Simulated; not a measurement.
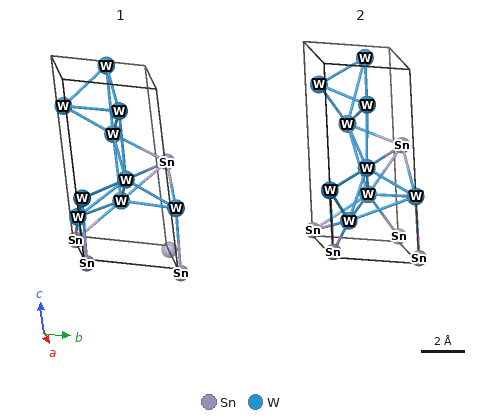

Two geometries of crystalline SnW₄ (a generated structure, set up in P1) (coarse preliminary run), drawn at one scale. One is the start of a relaxation, the other its converged end. A ball-and-stick model of the cell of the calculation, seen slightly off an axis.

Level of theory: DFT PBE, scalar-relativistic, plane waves, PAW. (plane-wave cutoff 420 eV; k-point mesh 4 × 4 × 2; occupations gaussian; smearing width 0.1 eV; no spin polarisation; cell and atoms relaxed; force threshold 0.04 eV/Å; at most 70 steps)

> Which geometry has the lower energy?

Structure 1 is the relaxed one. The atom that moves furthest relative to the cell is a W atom (1.30 Å along [−1 −1 0]). Largest moves by element: W 1.30 Å, Sn 1.08 Å. The volume changes by −7.1 %, with a 4.620 → 4.507 Å (−2.4 %), b 4.752 → 5.345 Å (+12.5 %), c 9.106 → 8.489 Å (−6.8 %), α 95.9° → 100.3°, β 103.1° → 105.4°, γ 108.4° → 114.9°. Some distances before and after: Sn–W 3.086 → 5.344 Å, W–W 2.746 → 4.658 Å, W–W 4.648 → 2.767 Å, Sn–W 4.936 → 3.131 Å. New bonds form: Sn–W (3.56 → 2.90 Å), Sn–W (3.83 → 2.80 Å), Sn–W (4.46 → 2.89 Å), W–W (3.81 → 2.69 Å). Bonds break: W–W (2.75 → 4.66 Å). Within 0.06 Å the space group is P1 at the start and C2/m at the end; at a tighter tolerance small leftover displacements or strains of the cell lower it. After 15 accepted moves (17 points after the start) the energy has fallen by 460 meV per atom. The largest force component goes from 0.64 to 0.032 eV/Å. The pressure goes from 0.99 to −0.03 GPa. The line search rejected the trial step at point 15 of the run. The SCF was repeated once at an unchanged geometry on a basis and grid sized afresh for the cell, which shifted the energy by 0.5 meV per atom at most. The run took 9.3 min on 1 thread of Arm Neoverse V1, with other jobs on the host, peak memory 0.64 GiB.
